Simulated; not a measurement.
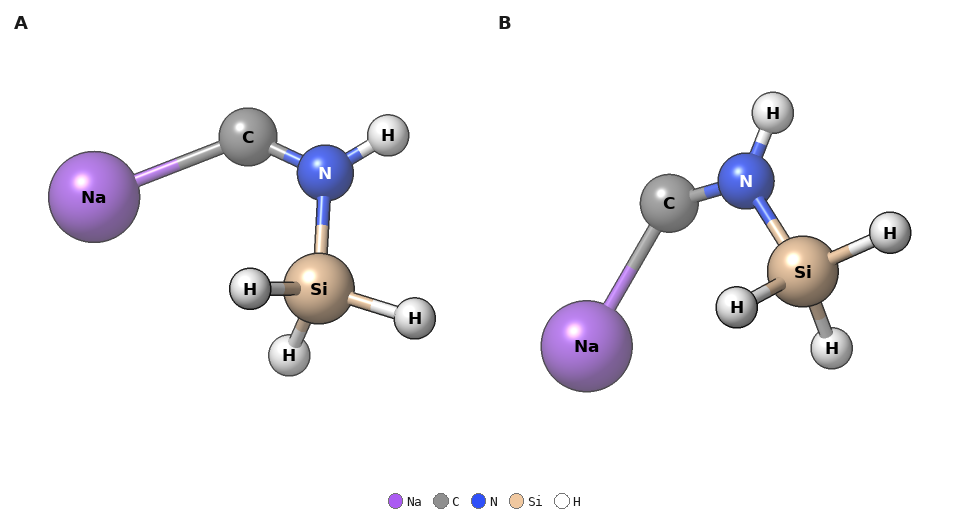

Depth is shown by fading: the farther an atom, the more it takes the colour of the background. The computed structure is the end point of a PBE0-D4/def2-TZVP optimisation. No frequency run is at hand to confirm it as a minimum.

How are A and B related: the same structure turned, mirror images, conformers, diastereomers or constitutional isomers?

They are the same structure, CH4NNaSi, seen from two directions. With point group Cs it is achiral, so its mirror image would be the same too.

The PBE0-D4/def2-TZVP run behind this (8 atoms in its input) took 20 s of wall time on 2 threads of Intel Xeon 6975P-C. The host was shared, and the program was a development build.
